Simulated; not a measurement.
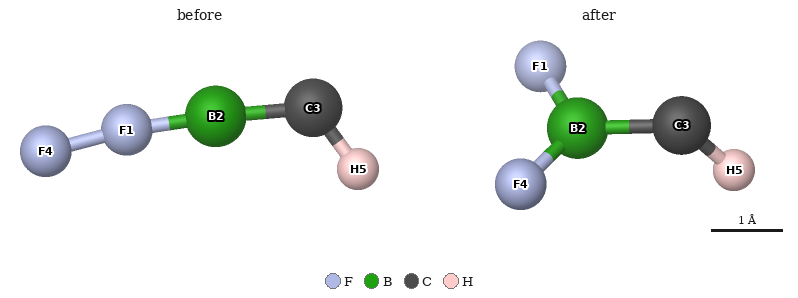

The structure of CHBF2 before (left) and after (right) a relaxation, at one scale.

A ball-and-stick model, seen at a tilt.



All numbers below come from RKS PBE-D4/def2-SVP. Set-up: force threshold 0.03 eV/Å; at most 250 steps.

Describe what moved and what it gained.

After 22 geometry steps the energy has fallen by 13.727 eV. The largest force component goes from 23 to 0.029 eV/Å. The largest moves after the best rigid fit, 1.30 Å, are those of F1 and F4. Largest moves by element: F 1.30 Å, C 0.64 Å, B 0.55 Å, H 0.33 Å. Near-neighbour distances that change, for instance: B2–F4 2.477 → 1.341 Å, F1–F4 1.200 → 2.313 Å, B2–C3 1.394 → 1.515 Å, F1–B2 1.281 → 1.339 Å. New bonds form: B2–F4 (2.48 → 1.34 Å). Bonds break: F1–F4 (1.20 → 2.31 Å). Bond angles that change, for instance: F1–B2–C3 176.4° → 120.5°.

Timing: the run behind this (5 atoms in its input) took 15 s on 2 threads of Intel Xeon Platinum 8488C. Command: `dft run in.yaml --threads 2 --pin off --events-out ev --progress --plain --max-ram 4352MiB`. The host was shared, so the time is rough. The program was a development build.
